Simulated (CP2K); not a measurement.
**CH3AlCl2 (SMILES Cl[CH2][AlH][Cl]): GFN1-xTB**

Aim: the energy difference between two shapes of CH3AlCl2 at GFN1-xTB, from 2 runs. 

Program for the calculation: CP2K 2026.2.

4 further runs of the same task are left out: 2 that didn't finish, 2 set aside as unsound or not needed.

## Step 1: The molecule

The species is CH3AlCl2 (7 atoms), meant as a singlet with charge 0. As SMILES, `Cl[CH2][AlH][Cl]`. The shape comes from GFN2-xTB, which is rough for such elements, and wasn't checked as a minimum. This is one conformer, not always the lowest.

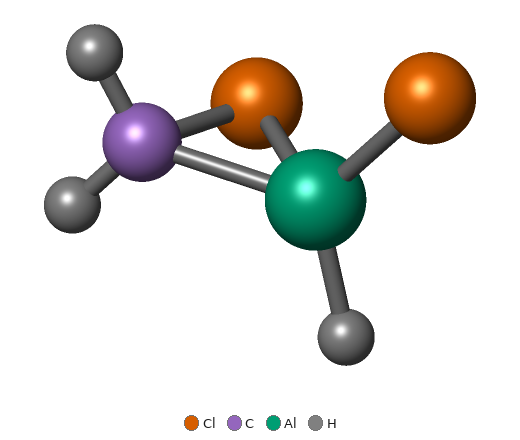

The structure, seen from a chosen angle (chlorine orange, carbon purple, aluminium teal, hydrogen grey).

## Step 2: A single-point energy at GFN1-xTB

Input file qs.inp:

```
&GLOBAL
   PROJECT_NAME qs
   RUN_TYPE ENERGY
   PRINT_LEVEL MEDIUM
&END GLOBAL

&FORCE_EVAL
   METHOD QUICKSTEP
   &DFT
      CHARGE 0
      MULTIPLICITY 1
      &QS
         METHOD XTB
         EPS_DEFAULT 1.0E-10
         &XTB
            GFN_TYPE 1
            CHECK_ATOMIC_CHARGES F
         &END XTB
      &END QS
      &POISSON
         PERIODIC NONE
         POISSON_SOLVER ANALYTIC
      &END POISSON
      ! self-consistent field
      &SCF
         SCF_GUESS ATOMIC
         EPS_SCF 1.0E-06
         MAX_SCF 100
         &DIAGONALIZATION
            ALGORITHM STANDARD
         &END DIAGONALIZATION
         &MIXING
            METHOD BROYDEN_MIXING
            ALPHA 0.3
            NBUFFER 8
         &END MIXING
      &END SCF
      &PRINT
         &MOMENTS
            PERIODIC F
            REFERENCE COM
            MAX_MOMENT 1
         &END MOMENTS
         &MO ON
            ENERGIES T
            OCCUPATION_NUMBERS T
            NDIGITS 6
            &EACH
               QS_SCF 0
            &END EACH
            ADD_LAST NUMERIC
         &END MO
         &HIRSHFELD OFF
         &END HIRSHFELD
      &END PRINT
   &END DFT
   ! atoms, cell and kinds
   &SUBSYS
      &CELL
         ABC [angstrom] 12.6 14.4 12.7
         PERIODIC NONE
      &END CELL
      &COORD
         Cl    -1.310070     0.462520     0.846730
         C     -0.021120     0.957040    -0.381910
         Al     0.349630    -0.929920     0.203490
         Cl    -0.217620    -2.565280    -0.843680
         H     -0.573550     1.287750    -1.263800
         H      0.470560     1.828780     0.051440
         H      1.302170    -1.040890     1.387740
      &END COORD
      &TOPOLOGY
         &CENTER_COORDINATES
         &END CENTER_COORDINATES
      &END TOPOLOGY
   &END SUBSYS
&END FORCE_EVAL
```

Command:

```console
$ OMP_NUM_THREADS=1 cp2k.psmp -i qs.inp > qs.out 2>&1
```

Output, cut to the lines that bear on the results:

```text
CP2K| version string:                                       CP2K version 2026.2
[...]
 GLOBAL| Method name                                                        CP2K
[...]
 GLOBAL| Run type                                                         ENERGY
[...]
                             - Atoms:                                          7
[...]
                             - Spherical basis functions:                     37
[...]
 Number of electrons:                                                         24
[...]
     1 NoMix/Diag. 0.30E+00    0.0     0.23532680       -13.5835008263 -1.36E+01
[...]
    39 Broy./Diag. 0.30E+00    0.0     0.00000045       -13.5886914363  6.26E-07
  *** SCF run converged in    39 steps ***
[...]
 TB_DIPOLE| Moment [Debye]         -0.09260963       1.35370582       0.32466866
 TB_DIPOLE| Derivative [a.u.]       0.00000000       0.00000000       0.00000000
[...]
 ENERGY| Total FORCE_EVAL ( QS ) energy [hartree]            -13.588691436252139
[...]
```

Wall time 1.6 s (1 thread of Intel Xeon Platinum 8259CL at 2.50GHz (Skylake/Cascade Lake), shared host); peak memory 0.19 GiB.

## Step 3: The distorted shape, same level

Input file mol.inp:

```
&global
  project mol
  run_type ENERGY
  print_level MEDIUM
&end

&force_eval
  method QS
  &dft
    ! Quickstep
    &qs
      method XTB
      eps_default 1.0E-10
      &xtb
        gfn_type 1
        check_atomic_charges F
      &end
    &end
    ! cluster boundary conditions
    &poisson
      periodic NONE
      poisson_solver ANALYTIC
    &end
    &scf
      scf_guess ATOMIC
      eps_scf 1.0E-06
      max_scf 100
      &diagonalization
        algorithm STANDARD
      &end
      &mixing
        method BROYDEN_MIXING
        alpha 0.3
        nbuffer 8
      &end
    &end
    &print
      &moments
        periodic F
        reference COM
        max_moment 1
      &end
      &mo ON
        energies T
        occupation_numbers T
        ndigits 6
        &each
          qs_scf 0
        &end
        add_last NUMERIC
      &end
      &hirshfeld OFF
      &end
    &end
  &end
  ! structure
  &subsys
    &cell
      abc 12.7 14.4 12.7
      periodic NONE
    &end
    &coord
      Cl    -1.438953     0.413073     0.969582
      C     -0.021120     0.957040    -0.381910
      Al     0.349630    -0.929920     0.203490
      Cl    -0.217620    -2.565280    -0.843680
      H     -0.573550     1.287750    -1.263800
      H      0.470560     1.828780     0.051440
      H      1.302170    -1.040890     1.387740
    &end
    &topology
      &center_coordinates
      &end
    &end
  &end
&end
```

Command:

```console
$ OMP_NUM_THREADS=1 cp2k.psmp -i mol.inp -o mol.out
```

Output, cut to the lines that bear on the results:

```text
CP2K| version string:                                       CP2K version 2026.2
[...]
 GLOBAL| Method name                                                        CP2K
[...]
 GLOBAL| Run type                                                         ENERGY
[...]
                             - Atoms:                                          7
[...]
                             - Spherical basis functions:                     37
[...]
 Number of electrons:                                                         24
[...]
     1 NoMix/Diag. 0.30E+00    0.0     0.19633941       -13.5806365779 -1.36E+01
[...]
    22 Broy./Diag. 0.30E+00    0.0     0.00000043       -13.5852694304 -9.76E-07
  *** SCF run converged in    22 steps ***
[...]
 TB_DIPOLE| Moment [Debye]          0.20568401       1.54182414       0.00007237
 TB_DIPOLE| Derivative [a.u.]       0.00000000       0.00000000       0.00000000
[...]
 ENERGY| Total FORCE_EVAL ( QS ) energy [hartree]            -13.585269430413351
[...]
```

Wall time 1.8 s (1 thread of Intel Xeon Platinum 8259CL at 2.50GHz (Skylake/Cascade Lake), shared host); peak memory 0.2 GiB.

## Step 4: Outcome

At GFN1-xTB:

| quantity | value |
| --- | --- |
| first shape: total energy | -13.58869 Eh |
| first shape: dipole moment (from atomic charges alone) | 1.40 D |
| first shape: HOMO energy | -11.37 eV |
| first shape: dispersion energy | -6.63 kJ/mol |
| distorted shape: total energy | -13.58527 Eh |
| distorted shape: dipole moment (from atomic charges alone) | 1.56 D |
| distorted shape: HOMO energy | -11.75 eV |
| distorted shape: dispersion energy | -6.62 kJ/mol |
| energy change with the atoms displaced | 0.093 eV |

With the atoms displaced the energy rises by 0.09 eV (9.0 kJ/mol). The first shape isn't relaxed at this level, so the change isn't measured from a minimum. The dipole (first shape) comes from point charges on the atoms alone, without atomic dipoles, so it is partial. The dipole (distorted shape) comes from point charges on the atoms alone, without atomic dipoles, so it is partial.
